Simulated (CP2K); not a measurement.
**C2H4Sn (SMILES C#[C][SnH3]): IPEA1-xTB**

What is the energy difference between two shapes of C2H4Sn at IPEA1-xTB? 

The calculation is run with CP2K 2026.2.

4 further runs of the same task are left out: 2 that didn't finish, 2 set aside as unsound or not needed.

### Step 1. The molecule

C2H4Sn has 7 atoms, charge 0, and is taken as a singlet. As SMILES, `C#[C][SnH3]`. Geometry: a GFN2-xTB relaxation, a rough one for these elements and not checked as a minimum.

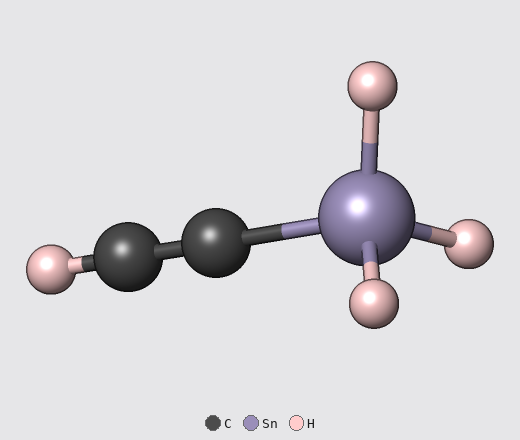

The structure, seen from a chosen angle (carbon dark grey, tin purple, hydrogen pink).

### Step 2. Energy and forces at IPEA1-xTB

molecule.xyz

```xyz
7

C     -0.893740    -1.900360     0.193850
C     -0.380190    -0.820340     0.082090
Sn     0.488330     1.037590    -0.105200
H     -1.342680    -2.847840     0.290840
H      0.180400     1.609060    -1.622060
H     -0.167460     2.039530     1.030390
H      2.115360     0.882360     0.130080
```

molecule.inp

```
&GLOBAL
 PROJECT molecule
 RUN_TYPE ENERGY_FORCE
 PRINT_LEVEL MEDIUM
&END GLOBAL

&FORCE_EVAL
 METHOD Quickstep
 &DFT
  &QS
   METHOD XTB
   EPS_DEFAULT 1.0E-10
   &XTB
    GFN_TYPE TBLITE
    &TBLITE
     METHOD IPEA1
    &END TBLITE
    CHECK_ATOMIC_CHARGES F
   &END XTB
  &END QS
  ! isolated system
  &POISSON
   PERIODIC NONE
   POISSON_SOLVER ANALYTIC
  &END POISSON
  ! SCF settings
  &SCF
   SCF_GUESS ATOMIC
   EPS_SCF 1.0E-07
   MAX_SCF 150
   ADDED_MOS 4
   &DIAGONALIZATION
    ALGORITHM STANDARD
   &END DIAGONALIZATION
   &MIXING
    METHOD DIRECT_P_MIXING
    ALPHA 0.4
   &END MIXING
  &END SCF
  &PRINT
   &MOMENTS
    PERIODIC F
    REFERENCE COM
    MAX_MOMENT 1
   &END MOMENTS
   &MO ON
    ENERGIES T
    OCCUPATION_NUMBERS T
    NDIGITS 6
    &EACH
     QS_SCF 0
    &END EACH
    ADD_LAST NUMERIC
   &END MO
   &HIRSHFELD OFF
   &END HIRSHFELD
  &END PRINT
 &END DFT
 &SUBSYS
  &CELL
   ABC 13.5 14.9 12.7
   PERIODIC NONE
  &END CELL
  &TOPOLOGY
   COORD_FILE_NAME molecule.xyz
   COORD_FILE_FORMAT XYZ
   &CENTER_COORDINATES
   &END CENTER_COORDINATES
  &END TOPOLOGY
 &END SUBSYS
 &PRINT
  &FORCES ON
  &END FORCES
 &END PRINT
&END FORCE_EVAL
```

Run with:

```console
$ OMP_NUM_THREADS=1 cp2k.psmp molecule.inp > molecule.out
```

Output (excerpt; [...] marks lines left out):

```text
CP2K| version string:                                       CP2K version 2026.2
[...]
 GLOBAL| Method name                                                        CP2K
[...]
 GLOBAL| Run type                                                   ENERGY_FORCE
[...]
                             - Atoms:                                          7
[...]
                             - Spherical basis functions:                     27
[...]
 Number of electrons:                                                         16
[...]
  *** SCF run converged in    11 steps ***
[...]
  Fermi energy:                                                -0.23002837446831
[...]
 TB_DIPOLE| Moment [Debye]         -0.20473965      -0.42616392       0.04586199
 TB_DIPOLE| Derivative [a.u.]       0.00000000       0.00000000       0.00000000
[...]
 ENERGY| Total FORCE_EVAL ( QS ) energy [hartree]             -9.393871235348342
 FORCES| Atomic forces [hartree/bohr]
 FORCES|   Atom     x               y               z               |f|
 FORCES|      1 -6.47331113E-03 -1.36838822E-02  1.38083448E-03   1.52006281E-02
 FORCES|      2  3.48504615E-03  7.51234313E-03 -7.23413985E-04   8.31289202E-03
 FORCES|      3  1.07710945E-02  2.21498922E-02 -2.22018659E-03   2.47298085E-02
 FORCES|      4 -2.00441739E-03 -4.32946196E-03  4.43933808E-04   4.79155582E-03
 FORCES|      5  1.66344538E-03 -4.51858178E-03  1.00611015E-02   1.11539408E-02
 FORCES|      6  4.10661887E-03 -7.48383592E-03 -7.48484332E-03   1.13531933E-02
 FORCES|      7 -1.15484764E-02  3.53526535E-04 -1.45742587E-03   1.16454445E-02
 FORCES| Sum    -1.71737624E-16 -2.13587828E-17  6.07153217E-18
 FORCES| Total atomic force                                       1.73167181E-16
[...]
```

It took 1.4 s on 1 thread of Intel Xeon Platinum 8259CL at 2.50GHz (Skylake/Cascade Lake), shared host; peak memory 0.19 GiB.

### Step 3. The distorted shape

molecule.xyz

```xyz
7

C     -0.941421    -1.951157     0.003780
C     -0.418018    -0.774593    -0.008059
Sn     0.367698     1.191514    -0.285488
H     -1.295048    -2.892542     0.309897
H      0.185155     1.542029    -1.599077
H     -0.213522     2.085718     0.964614
H      2.274119     0.929995     0.140077
```

mol.inp

```
&GLOBAL
 PROJECT mol
 RUN_TYPE ENERGY_FORCE
 PRINT_LEVEL MEDIUM
&END GLOBAL
&FORCE_EVAL
 METHOD Quickstep
 &DFT
  &QS
   METHOD XTB
   EPS_DEFAULT 1.0E-10
   &XTB
    GFN_TYPE TBLITE
    &TBLITE
     METHOD IPEA1
    &END TBLITE
    CHECK_ATOMIC_CHARGES F
   &END XTB
  &END QS
  &POISSON
   PERIODIC NONE
   POISSON_SOLVER ANALYTIC
  &END POISSON
  &SCF
   SCF_GUESS ATOMIC
   EPS_SCF 1.0E-07
   MAX_SCF 150
   ADDED_MOS 4
   &DIAGONALIZATION
    ALGORITHM STANDARD
   &END DIAGONALIZATION
   &MIXING
    METHOD DIRECT_P_MIXING
    ALPHA 0.4
   &END MIXING
  &END SCF
  &PRINT
   &MOMENTS
    PERIODIC F
    REFERENCE COM
    MAX_MOMENT 1
   &END MOMENTS
   &MO ON
    ENERGIES T
    OCCUPATION_NUMBERS T
    NDIGITS 6
    &EACH
     QS_SCF 0
    &END EACH
    ADD_LAST NUMERIC
   &END MO
   &HIRSHFELD OFF
   &END HIRSHFELD
  &END PRINT
 &END DFT
 &SUBSYS
  &CELL
   ABC 13.6 15 12.6
   PERIODIC NONE
  &END CELL
  &TOPOLOGY
   COORD_FILE_NAME molecule.xyz
   COORD_FILE_FORMAT XYZ
   &CENTER_COORDINATES
   &END CENTER_COORDINATES
  &END TOPOLOGY
 &END SUBSYS
 &PRINT
  &FORCES ON
  &END FORCES
 &END PRINT
&END FORCE_EVAL
```

Run with:

```console
$ OMP_NUM_THREADS=1 cp2k.psmp mol.inp > mol.out
```

Output (excerpt; [...] marks lines left out):

```text
CP2K| version string:                                       CP2K version 2026.2
[...]
 GLOBAL| Method name                                                        CP2K
[...]
 GLOBAL| Run type                                                   ENERGY_FORCE
[...]
                             - Atoms:                                          7
[...]
                             - Spherical basis functions:                     27
[...]
 Number of electrons:                                                         16
[...]
  *** SCF run converged in    13 steps ***
[...]
  Fermi energy:                                                -0.24882284025134
[...]
 TB_DIPOLE| Moment [Debye]         -0.61148084      -0.06870689      -0.28429793
 TB_DIPOLE| Derivative [a.u.]       0.00000000       0.00000000       0.00000000
[...]
 ENERGY| Total FORCE_EVAL ( QS ) energy [hartree]             -9.309954839503620
 FORCES| Atomic forces [hartree/bohr]
 FORCES|   Atom     x               y               z               |f|
 FORCES|      1  6.63147709E-02  1.44330086E-01  9.02931854E-03   1.59092273E-01
 FORCES|      2 -5.66403922E-02 -1.22041835E-01 -3.58002227E-03   1.34592570E-01
 FORCES|      3  9.00081371E-02 -8.52850388E-02  2.51191017E-01   2.80128416E-01
 FORCES|      4 -3.64366384E-03 -5.56986306E-03 -6.03821005E-03   8.98663682E-03
 FORCES|      5 -3.14389966E-02  6.30805556E-02 -2.25533785E-01   2.36290193E-01
 FORCES|      6  2.50918239E-03 -4.60698991E-03 -9.15075098E-03   1.05478242E-02
 FORCES|      7 -6.71090377E-02  1.00930846E-02 -1.59175669E-02   6.97055395E-02
 FORCES| Sum     1.38777878E-17 -7.28583860E-17 -2.42861287E-17
 FORCES| Total atomic force                                       7.80432793E-17
[...]
```

Wall time 1.5 s (1 thread of Intel Xeon Platinum 8259CL at 2.50GHz (Skylake/Cascade Lake), shared host); peak memory 0.19 GiB.

### Step 4. Summary of results

Level: IPEA1-xTB.

```
                                                  quantity        value
                                 first shape: total energy  -9.39387 Eh
    first shape: dipole moment (from atomic charges alone)       0.48 D
                                  first shape: HOMO energy    -12.67 eV
                                  first shape: LUMO energy     -5.36 eV
                                first shape: HOMO–LUMO gap      7.30 eV
                     first shape: largest force on an atom   1.272 eV/Å
                             distorted shape: total energy  -9.30995 Eh
distorted shape: dipole moment (from atomic charges alone)       0.68 D
                              distorted shape: HOMO energy    -12.19 eV
                              distorted shape: LUMO energy     -5.87 eV
                            distorted shape: HOMO–LUMO gap      6.31 eV
                 distorted shape: largest force on an atom  14.405 eV/Å
                    energy change with the atoms displaced     2.283 eV
```

What this shows: With the atoms displaced the energy rises by 2.28 eV (220 kJ/mol). The first shape isn't relaxed at this level, so the change isn't measured from a minimum. The largest force (first shape) is 1.27 eV/Å: the shape isn't a stationary point for this species at this level. The dipole (first shape) comes from point charges on the atoms alone, without atomic dipoles, so it is partial. The dipole (distorted shape) comes from point charges on the atoms alone, without atomic dipoles, so it is partial.
